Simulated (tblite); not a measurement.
C₇H₁₄: saddle-point search

System: C₇H₁₄.
Method: GFN2-xTB saddle search (eigenvector following) and harmonic vibrations, gas phase (tblite 0.8.0).

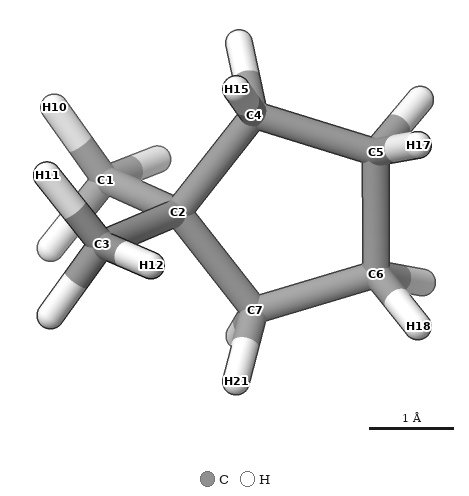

*The input geometry (stick view, seen at a tilt; atoms are numbered from 1 in the order of the input).*

Bond lengths as drawn: C–C 1.53 to 1.54 Å and C–H 1.09 Å.

## Summary

| quantity | value |
| --- | --- |
| outcome | converged |
| total energy | −602.6996 eV |
| point group | C1 |
| hardware | 1 CPU thread, shared host |
| wall time | 6.8 s |
| peak memory | 0.19 GiB |

## The input
```
{"job": {"xc": "GFN2-xTB", "basis": "xTB", "kind": "saddle"}, "charge": 0, "multiplicity": 1}
C     -1.456625    -0.669290    -1.101459
C     -0.602348    -0.028682    -0.006312
C     -1.526659     0.527542     1.079354
C      0.272041     1.097967    -0.594618
C      1.748275     0.753039    -0.361936
C      1.808273    -0.585458     0.387919
C      0.366864    -1.069907     0.595192
H     -2.084163    -1.451430    -0.678496
H     -0.823121    -1.106776    -1.869491
H     -2.104553     0.070840    -1.568123
H     -2.216940     1.254265     0.655084
H     -0.946939     1.015772     1.859650
H     -2.110814    -0.271322     1.532251
H      0.075014     1.207164    -1.660993
H      0.023989     2.046914    -0.120017
H      2.275574     0.686351    -1.312669
H      2.231643     1.534752     0.223776
H      2.313477    -0.459297     1.345187
H      2.383308    -1.317218    -0.180845
H      0.215965    -2.038795     0.119449
H      0.157739    -1.196429     1.657097
```

The first line tells a small driver script what to run in tblite; the rest is the geometry in Å.

Run as:
```bash
OMP_NUM_THREADS=1 python <driver script> task.json out
```

## Log
```
step      E/eV     max force
  0    -602.54128   0.0436
  1    -602.54277   0.0182
  2    -602.54288   0.0036
  3    -602.49785   0.8529
  4    -602.60472   0.0615
  5    -602.60140   0.0761
  6    -602.61950   0.1468
  7    -602.60789   0.0557
  8    -602.61515   0.0796
  9    -602.62373   0.0408
 10    -602.63916   0.0593
 11    -602.65366   0.1020
 12    -602.66094   0.1658
 13    -602.66770   0.1614
 14    -602.67899   0.1276
 15    -602.68786   0.1874
 16    -602.69432   0.1962
 17    -602.69656   0.2324
 18    -602.69920   0.0966
 19    -602.69965   0.0173
 20    -602.69892   0.1160
 21    -602.69956   0.0132
 22    -602.69956   0.0082
 23    -602.69956   0.0000
lowest wavenumbers (cm-1): -63.5 183.2 214.4 236.5 300.9 340.0
```

## Trajectory as extended XYZ (Å, eV, eV/Å), 11 of the 12 frames kept, from step=0 to step=23
```
21
Properties=species:S:1:pos:R:3:forces:R:3 step=0 energy=-602.54128
C    -1.4566   -0.6693   -1.1015   -0.0190  -0.0070   0.0050
C    -0.6023   -0.0287   -0.0063    0.0050  -0.0050   0.0110
C    -1.5267    0.5275    1.0794   -0.0010   0.0110   0.0000
C     0.2720    1.0980   -0.5946   -0.0020   0.0000  -0.0210
C     1.7483    0.7530   -0.3619   -0.0020   0.0260   0.0350
C     1.8083   -0.5855    0.3879    0.0040  -0.0130  -0.0310
C     0.3669   -1.0699    0.5952   -0.0090   0.0150   0.0230
H    -2.0842   -1.4514   -0.6785    0.0000  -0.0220  -0.0300
H    -0.8231   -1.1068   -1.8695   -0.0090  -0.0070  -0.0170
H    -2.1046    0.0708   -1.5681    0.0080  -0.0020   0.0160
H    -2.2169    1.2543    0.6551    0.0030   0.0080   0.0060
H    -0.9469    1.0158    1.8597   -0.0030  -0.0030   0.0080
H    -2.1108   -0.2713    1.5323   -0.0030  -0.0030  -0.0070
H     0.0750    1.2072   -1.6610   -0.0160   0.0120   0.0050
H     0.0240    2.0469   -0.1200    0.0020   0.0140  -0.0140
H     2.2756    0.6864   -1.3127    0.0280  -0.0150  -0.0040
H     2.2316    1.5348    0.2238    0.0240   0.0090  -0.0190
H     2.3135   -0.4593    1.3452   -0.0180  -0.0060   0.0210
H     2.3833   -1.3172   -0.1808   -0.0290   0.0080  -0.0010
H     0.2160   -2.0388    0.1194    0.0160   0.0030   0.0000
H     0.1577   -1.1964    1.6571    0.0200  -0.0210   0.0110
21
Properties=species:S:1:pos:R:3:forces:R:3 step=2 energy=-602.54288
C    -1.4614   -0.6728   -1.0981    0.0000   0.0010   0.0000
C    -0.6026   -0.0298   -0.0064    0.0000   0.0010  -0.0010
C    -1.5228    0.5328    1.0797    0.0010   0.0000   0.0000
C     0.2724    1.0935   -0.6038    0.0000   0.0010  -0.0010
C     1.7490    0.7576   -0.3553   -0.0010   0.0010  -0.0010
C     1.8073   -0.5836    0.3902   -0.0010   0.0010   0.0010
C     0.3666   -1.0698    0.5964    0.0000  -0.0010  -0.0010
H    -2.0659   -1.4774   -0.6839   -0.0010  -0.0020   0.0010
H    -0.8329   -1.0837   -1.8853    0.0000   0.0000  -0.0010
H    -2.1311    0.0627   -1.5399   -0.0010   0.0010   0.0010
H    -2.1946    1.2801    0.6615    0.0010   0.0000   0.0000
H    -0.9391    0.9979    1.8712    0.0010   0.0000   0.0000
H    -2.1267   -0.2602    1.5167    0.0000   0.0000   0.0010
H     0.0799    1.1885   -1.6724    0.0010  -0.0010   0.0010
H     0.0182    2.0492   -0.1455    0.0000  -0.0020  -0.0030
H     2.2895    0.6923   -1.2996    0.0000   0.0010   0.0020
H     2.2251    1.5413    0.2339   -0.0010   0.0000   0.0000
H     2.3109   -0.4640    1.3494   -0.0010   0.0010   0.0010
H     2.3780   -1.3137   -0.1836    0.0010   0.0000   0.0010
H     0.2209   -2.0377    0.1169    0.0010   0.0000  -0.0010
H     0.1592   -1.2030    1.6580    0.0000  -0.0010  -0.0010
21
Properties=species:S:1:pos:R:3:forces:R:3 step=4 energy=-602.60472
C    -1.3045   -0.6774   -1.1334    0.0180  -0.0040  -0.0010
C    -0.6024   -0.0007    0.0461   -0.0090   0.0030   0.0010
C    -1.6573    0.4980    1.0360   -0.0030  -0.0040  -0.0070
C     0.2744    1.1672   -0.4468    0.0150  -0.0310   0.0160
C     1.7288    0.6812   -0.4921    0.0120   0.0070  -0.0120
C     1.7923   -0.6449    0.2827    0.0090   0.0080  -0.0310
C     0.3662   -0.9822    0.7360   -0.0060   0.0470  -0.0290
H    -1.9004   -1.5211   -0.7893    0.0180   0.0010  -0.0080
H    -0.5779   -1.0390   -1.8574    0.0100   0.0050   0.0130
H    -1.9707    0.0244   -1.6323    0.0140  -0.0060  -0.0080
H    -2.3199    1.2175    0.5591   -0.0040  -0.0060  -0.0090
H    -1.1820    0.9816    1.8877   -0.0220  -0.0050  -0.0100
H    -2.2587   -0.3310    1.4040   -0.0010   0.0000  -0.0110
H    -0.0530    1.5024   -1.4300   -0.0170   0.0440   0.0000
H     0.1782    2.0122    0.2347    0.0310  -0.0060   0.0410
H     2.0541    0.5315   -1.5233   -0.0440   0.0020   0.0360
H     2.3940    1.4233   -0.0478   -0.0140  -0.0290  -0.0420
H     2.4539   -0.5593    1.1443    0.0140  -0.0020  -0.0060
H     2.1927   -1.4337   -0.3543   -0.0150  -0.0100   0.0000
H     0.1109   -2.0097    0.4843   -0.0180  -0.0440   0.0160
H     0.2822   -0.8821    1.8168    0.0110   0.0310   0.0520
21
Properties=species:S:1:pos:R:3:forces:R:3 step=6 energy=-602.61950
C    -1.2801   -0.6890   -1.1319    0.0240   0.0050   0.0020
C    -0.6026    0.0034    0.0531   -0.0100  -0.0040   0.0060
C    -1.6760    0.4988    1.0242    0.0030  -0.0030  -0.0080
C     0.2736    1.1740   -0.4317   -0.0040   0.0700  -0.0110
C     1.7280    0.6854   -0.4844   -0.0390   0.0110  -0.0180
C     1.7838   -0.6660    0.2436   -0.0310  -0.0660   0.0420
C     0.3673   -0.9618    0.7605    0.0330  -0.0740   0.0710
H    -1.8747   -1.5340   -0.7889    0.0160  -0.0020  -0.0080
H    -0.5394   -1.0521   -1.8406    0.0100   0.0100   0.0140
H    -1.9441    0.0026   -1.6478    0.0200  -0.0060  -0.0060
H    -2.3401    1.2063    0.5318   -0.0040  -0.0090  -0.0070
H    -1.2172    0.9959    1.8773   -0.0250  -0.0070  -0.0100
H    -2.2721   -0.3335    1.3926   -0.0070  -0.0060  -0.0090
H    -0.0585    1.5243   -1.4118    0.0190   0.0010   0.0980
H     0.1849    2.0132    0.2627    0.0170  -0.0730  -0.0280
H     2.0600    0.5721   -1.5160   -0.0150  -0.0020  -0.0210
H     2.3887    1.4104   -0.0102    0.0190   0.0020  -0.0100
H     2.4939   -0.6337    1.0724   -0.0330  -0.0250  -0.0630
H     2.1180   -1.4505   -0.4389   -0.0510   0.0400   0.0360
H     0.0882   -2.0016    0.5660    0.0300   0.1260   0.0690
H     0.3195   -0.8061    1.8430    0.0290   0.0120  -0.1370
21
Properties=species:S:1:pos:R:3:forces:R:3 step=8 energy=-602.61515
C    -1.2967   -0.6983   -1.1244    0.0150  -0.0010  -0.0010
C    -0.6024   -0.0006    0.0471    0.0000   0.0010   0.0060
C    -1.6629    0.5049    1.0268   -0.0090  -0.0020  -0.0050
C     0.2715    1.1651   -0.4582    0.0080   0.0000   0.0100
C     1.7369    0.7064   -0.4464    0.0150  -0.0120  -0.0030
C     1.7802   -0.6754    0.2265    0.0140  -0.0180  -0.0090
C     0.3700   -0.9629    0.7550    0.0190   0.0000   0.0180
H    -1.8976   -1.5334   -0.7685    0.0170  -0.0050  -0.0060
H    -0.5663   -1.0758   -1.8359    0.0190   0.0040   0.0080
H    -1.9574   -0.0046   -1.6417    0.0160  -0.0080  -0.0050
H    -2.3342    1.2068    0.5363   -0.0070  -0.0070  -0.0090
H    -1.1933    1.0104    1.8686   -0.0210  -0.0020  -0.0040
H    -2.2534   -0.3242    1.4115   -0.0080  -0.0030  -0.0100
H    -0.0357    1.4665   -1.4595   -0.0030   0.0140   0.0150
H     0.1449    2.0293    0.1940    0.0090  -0.0030   0.0180
H     2.1343    0.6466   -1.4606   -0.0190   0.0040   0.0240
H     2.3529    1.4226    0.0994   -0.0120  -0.0340  -0.0160
H     2.5065   -0.6914    1.0416   -0.0250  -0.0230  -0.0720
H     2.0841   -1.4380   -0.4935   -0.0500   0.0370   0.0150
H     0.0882   -2.0009    0.5746    0.0000   0.0270   0.0430
H     0.3315   -0.7949    1.8324    0.0220   0.0300  -0.0190
21
Properties=species:S:1:pos:R:3:forces:R:3 step=12 energy=-602.66094
C    -1.2175   -0.6848   -1.1425    0.0160  -0.0020   0.0010
C    -0.6021    0.0135    0.0712   -0.0010   0.0140  -0.0010
C    -1.7191    0.4816    1.0039   -0.0070  -0.0050  -0.0030
C     0.2780    1.1953   -0.3712    0.0450   0.0650  -0.0130
C     1.7083    0.6579   -0.5338    0.0280   0.0550  -0.0390
C     1.7652   -0.6836    0.2201    0.0240   0.0320  -0.0430
C     0.3696   -0.9265    0.8052   -0.0090   0.0220  -0.0050
H    -1.8079   -1.5438   -0.8280    0.0200   0.0010  -0.0080
H    -0.4434   -1.0279   -1.8241    0.0170   0.0030   0.0100
H    -1.8741   -0.0030   -1.6799    0.0130  -0.0030  -0.0070
H    -2.3776    1.1796    0.4913   -0.0090  -0.0050  -0.0100
H    -1.3034    0.9816    1.8769   -0.0210  -0.0040  -0.0070
H    -2.3123   -0.3646    1.3448   -0.0040  -0.0010  -0.0120
H    -0.0919    1.6346   -1.3008    0.0350  -0.0110   0.1030
H     0.2539    1.9744    0.3962    0.0290  -0.0850  -0.0540
H     1.9514    0.5110   -1.5914   -0.0670   0.0180   0.1480
H     2.4349    1.3701   -0.1298   -0.0960  -0.1090  -0.0800
H     2.5124   -0.6581    1.0134    0.0080  -0.0050  -0.0270
H     2.0428   -1.4890   -0.4601   -0.0160   0.0040  -0.0130
H     0.0681   -1.9670    0.6943   -0.0140  -0.0170   0.0260
H     0.3657   -0.6932    1.8695    0.0090   0.0340   0.0350
21
Properties=species:S:1:pos:R:3:forces:R:3 step=14 energy=-602.67899
C    -1.1956   -0.6656   -1.1542    0.0110   0.0010   0.0000
C    -0.6015    0.0184    0.0778    0.0020   0.0080   0.0020
C    -1.7332    0.4727    0.9987   -0.0070  -0.0040  -0.0030
C     0.2868    1.2027   -0.3339    0.0290   0.0410  -0.0030
C     1.6836    0.6259   -0.5867    0.0360   0.0250  -0.0310
C     1.7715   -0.6654    0.2473    0.0330   0.0120  -0.0240
C     0.3665   -0.9283    0.8093    0.0040   0.0080   0.0040
H    -1.7886   -1.5294   -0.8590    0.0130   0.0010  -0.0080
H    -0.4100   -1.0003   -1.8265    0.0140   0.0020   0.0050
H    -1.8445    0.0208   -1.6949    0.0130  -0.0010  -0.0060
H    -2.3862    1.1736    0.4829   -0.0070  -0.0050  -0.0080
H    -1.3331    0.9656    1.8827   -0.0160  -0.0030  -0.0030
H    -2.3287   -0.3788    1.3217   -0.0050  -0.0040  -0.0100
H    -0.1059    1.7101   -1.2168    0.0200  -0.0030   0.0650
H     0.3238    1.9289    0.4820    0.0190  -0.0540  -0.0300
H     1.8211    0.4042   -1.6492   -0.0480   0.0110   0.1140
H     2.4594    1.3409   -0.2993   -0.0730  -0.0850  -0.0610
H     2.4914   -0.5571    1.0604   -0.0240  -0.0020  -0.0490
H     2.1066   -1.4985   -0.3727   -0.0200   0.0320   0.0170
H     0.0715   -1.9688    0.6773   -0.0040   0.0020   0.0180
H     0.3462   -0.7133    1.8781    0.0070   0.0180   0.0080
21
Properties=species:S:1:pos:R:3:forces:R:3 step=16 energy=-602.69432
C    -1.1751   -0.6414   -1.1660   -0.0010   0.0010   0.0000
C    -0.5997    0.0236    0.0854    0.0040   0.0050   0.0040
C    -1.7455    0.4632    0.9950   -0.0040  -0.0040   0.0010
C     0.2993    1.2080   -0.2964    0.0390   0.0480  -0.0130
C     1.6529    0.5872   -0.6438    0.0790   0.0170  -0.0300
C     1.7801   -0.6375    0.2806    0.0850  -0.0050  -0.0250
C     0.3650   -0.9346    0.8091    0.0230  -0.0060   0.0110
H    -1.7804   -1.5035   -0.8915    0.0070   0.0060  -0.0060
H    -0.3798   -0.9771   -1.8257    0.0010  -0.0020   0.0020
H    -1.8069    0.0562   -1.7129    0.0100  -0.0020  -0.0010
H    -2.3918    1.1688    0.4770   -0.0030  -0.0040  -0.0030
H    -1.3620    0.9462    1.8918   -0.0090  -0.0040  -0.0050
H    -2.3445   -0.3938    1.2966    0.0010   0.0000  -0.0060
H    -0.1141    1.7849   -1.1258    0.0290  -0.0220   0.0610
H     0.4055    1.8751    0.5642    0.0070  -0.0580  -0.0620
H     1.6720    0.2803   -1.6962   -0.0220   0.0390   0.1910
H     2.4726    1.2976   -0.4919   -0.1230  -0.1250  -0.0480
H     2.4582   -0.4233    1.1131   -0.0920  -0.0190  -0.1270
H     2.1910   -1.4942   -0.2618   -0.0480   0.1120   0.0670
H     0.0826   -1.9739    0.6398    0.0080   0.0210   0.0100
H     0.3214   -0.7536    1.8843    0.0080   0.0010  -0.0220
21
Properties=species:S:1:pos:R:3:forces:R:3 step=18 energy=-602.69920
C    -1.1835   -0.6205   -1.1734   -0.0030  -0.0030   0.0030
C    -0.5965    0.0239    0.0842    0.0030  -0.0030   0.0060
C    -1.7391    0.4574    1.0001   -0.0010  -0.0010   0.0020
C     0.3113    1.2055   -0.2861   -0.0050   0.0080  -0.0010
C     1.6366    0.5597   -0.6734    0.0490  -0.0080  -0.0110
C     1.7925   -0.5981    0.3216    0.0210  -0.0340  -0.0130
C     0.3670   -0.9533    0.7891    0.0250  -0.0210   0.0140
H    -1.8265   -1.4563   -0.9036    0.0040   0.0030  -0.0010
H    -0.3971   -0.9931   -1.8238    0.0010   0.0060  -0.0020
H    -1.7792    0.1005   -1.7298   -0.0010   0.0000   0.0010
H    -2.3894    1.1621    0.4857    0.0000   0.0010   0.0030
H    -1.3553    0.9386    1.8973    0.0010  -0.0010   0.0020
H    -2.3348   -0.4025    1.2994   -0.0010   0.0010   0.0010
H    -0.1076    1.8168   -1.0847    0.0020  -0.0080  -0.0010
H     0.4574    1.8390    0.5912   -0.0110   0.0010  -0.0090
H     1.5858    0.1805   -1.6970    0.0020   0.0220   0.0690
H     2.4687    1.2634   -0.6207   -0.0280  -0.0400   0.0010
H     2.4046   -0.2877    1.1723   -0.0630  -0.0060  -0.0730
H     2.2878   -1.4520   -0.1441   -0.0190   0.0420   0.0410
H     0.1133   -1.9869    0.5491    0.0120   0.0460   0.0130
H     0.2850   -0.8389    1.8716    0.0120  -0.0050  -0.0440
21
Properties=species:S:1:pos:R:3:forces:R:3 step=20 energy=-602.69892
C    -1.1559   -0.6337   -1.1697    0.0040   0.0050   0.0040
C    -0.5977    0.0277    0.0920   -0.0010  -0.0060   0.0030
C    -1.7583    0.4544    0.9885    0.0030   0.0010  -0.0010
C     0.3061    1.2137   -0.2720    0.0000  -0.0070  -0.0030
C     1.6362    0.5759   -0.6628    0.0210  -0.0220   0.0010
C     1.7804   -0.6322    0.2762    0.0330  -0.0330   0.0280
C     0.3677   -0.9280    0.8183    0.0300  -0.0330   0.0290
H    -1.7898   -1.4773   -0.9042   -0.0020  -0.0040   0.0020
H    -0.3539   -0.9978   -1.8056    0.0000   0.0020   0.0010
H    -1.7540    0.0747   -1.7396    0.0010   0.0010   0.0010
H    -2.4095    1.1484    0.4608    0.0030  -0.0020   0.0010
H    -1.3927    0.9454    1.8882   -0.0020  -0.0030  -0.0050
H    -2.3481   -0.4106    1.2852    0.0000   0.0010   0.0000
H    -0.1131    1.8245   -1.0707   -0.0010   0.0000  -0.0020
H     0.4439    1.8460    0.6070    0.0000   0.0010   0.0000
H     1.6017    0.2487   -1.7035    0.0040   0.0070   0.0300
H     2.4688    1.2724   -0.5633   -0.0120  -0.0140  -0.0010
H     2.4597   -0.3954    1.0999   -0.0710  -0.0290  -0.0870
H     2.1967   -1.4931   -0.2534   -0.0470   0.0850   0.0570
H     0.0818   -1.9695    0.6598    0.0270   0.0670   0.0120
H     0.3311   -0.7363    1.8937    0.0090  -0.0150  -0.0730
21
Properties=species:S:1:pos:R:3:forces:R:3 step=23 energy=-602.69956
C    -1.1664   -0.6295   -1.1706    0.0000   0.0000   0.0000
C    -0.5974    0.0263    0.0890    0.0000   0.0000   0.0000
C    -1.7507    0.4559    0.9932    0.0000   0.0000   0.0000
C     0.3075    1.2105   -0.2795    0.0000   0.0000   0.0000
C     1.6381    0.5705   -0.6642    0.0000   0.0000   0.0000
C     1.7833   -0.6219    0.2912    0.0000   0.0000   0.0000
C     0.3674   -0.9365    0.8079    0.0000   0.0000   0.0000
H    -1.7961   -1.4761   -0.9037    0.0000   0.0000   0.0000
H    -0.3696   -0.9881   -1.8162    0.0000   0.0000   0.0000
H    -1.7713    0.0809   -1.7308    0.0000   0.0000   0.0000
H    -2.3998    1.1567    0.4722    0.0000   0.0000   0.0000
H    -1.3775    0.9401    1.8933    0.0000   0.0000   0.0000
H    -2.3447   -0.4066    1.2886    0.0000   0.0000   0.0000
H    -0.1106    1.8169   -1.0820    0.0000   0.0000   0.0000
H     0.4443    1.8476    0.5962    0.0000   0.0000   0.0000
H     1.6024    0.2281   -1.6989    0.0000   0.0000   0.0000
H     2.4699    1.2687   -0.5755    0.0000   0.0000   0.0000
H     2.4381   -0.3617    1.1230    0.0000   0.0000   0.0000
H     2.2249   -1.4793   -0.2159    0.0000   0.0000   0.0000
H     0.0924   -1.9743    0.6232    0.0000   0.0000   0.0000
H     0.3166   -0.7702    1.8845    0.0000   0.0000   0.0000
```

Hardware used: one thread of Arm Neoverse V1. The machine was shared with other jobs.
